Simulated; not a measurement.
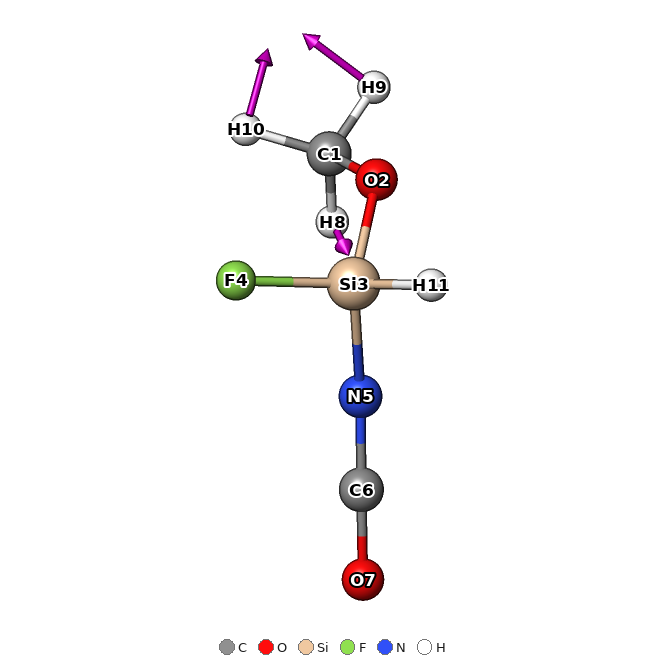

The arrows show one normal mode. Harmonic vibrations computed with RKS PBE0-D4/def2-TZVP at a stationary point of the same level.

Q: Describe the motion.

A: Mostly H–C–H bending.

Q: Estimate its harmonic wavenumber.

A: 1501 cm⁻¹; it is mode 21 of 27 counted from the lowest.

Time and hardware: the PBE0-D4/def2-TZVP vibrational analysis behind this took 68 s of wall time on one NVIDIA H100 GPU, with 2 threads of AMD EPYC 7R13. Shared host and GPU; development build.
